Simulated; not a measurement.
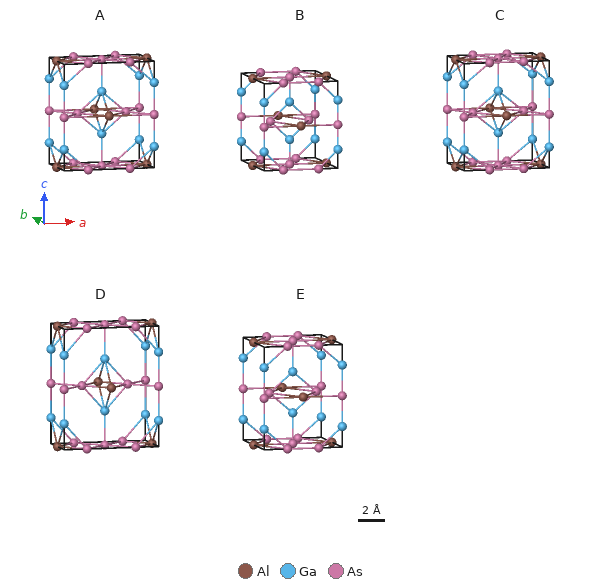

5 geometries from one relaxation of solid AlGa₂As₃ (a generated structure, set up in Immm) (coarse preliminary run), in shuffled order. A ball-and-stick model of the conventional cell (2 times the calculation's cell), seen slightly off an axis. Lengths and directions refer to the drawn axes.

Computed with DFT PBE, scalar-relativistic, plane waves, PAW. Set-up: plane-wave cutoff 420 eV; k-point mesh 4 × 4 × 4; occupations gaussian; smearing width 0.1 eV; no spin polarisation; cell and atoms relaxed; force threshold 0.04 eV/Å; at most 70 steps.

> Put them in the order of the run, from the start to the converged end.

B, E, C, A, D. They are steps 0, 4, 9, 17, 28, at +7.887 eV per cell of the calculation, +2.001 eV per cell of the calculation, +1.162 eV per cell of the calculation, +0.440 eV per cell of the calculation relative to the last. Over 23 accepted moves (28 points after the start) the energy falls by 7.887 eV per cell of the calculation. The largest force component goes from 6.2 to 0.0048 eV/Å. Pressure: 29.94 GPa at the start and −0.02 GPa at the end. The line search rejected the trial steps at points 12, 14 of the run, counted from 0. At 3 points the geometry stayed and the basis and grid were re-selected for the new cell (energy shift of 0.247 eV per cell of the calculation at most each time). The largest moves relative to the cell, 0.14 Å, are those of As atoms. By element the largest moves are As 0.14 Å, Ga 0.01 Å. Al stays in place. The volume changes by +2.6 %, with a 5.889 → 7.547 Å (+28.2 %), b 6.669 → 3.856 Å (−42.2 %), c 6.763 → 9.361 Å (+38.4 %). Near-neighbour distances that change, for instance: As–As 2.816 → 3.890 Å, Al–As 3.671 → 2.657 Å, As–As 3.619 → 2.739 Å, Al–Ga 3.641 → 2.791 Å. New near contacts form: As–As (3.62 → 2.74 Å). Among the angles between lasting bonds that change: As–Ga–As 92.8° → 84.4°, Ga–As–Ga 87.2° → 95.6°, As–Ga–As 133.6° → 137.8°. The space group stays Immm (No. 71).

The PBE cell relaxation behind this (6 atoms in its input) took 7 min of wall time on one thread of AMD EPYC (Zen 3), with a peak memory of 0.51 GiB. Launch command: `dft run input.yaml --threads 1 --pin off --max-ram 2560MiB --backend cpu --events-out ev --progress --plain --runs-dir out`. The host was shared, and the program was a development build.
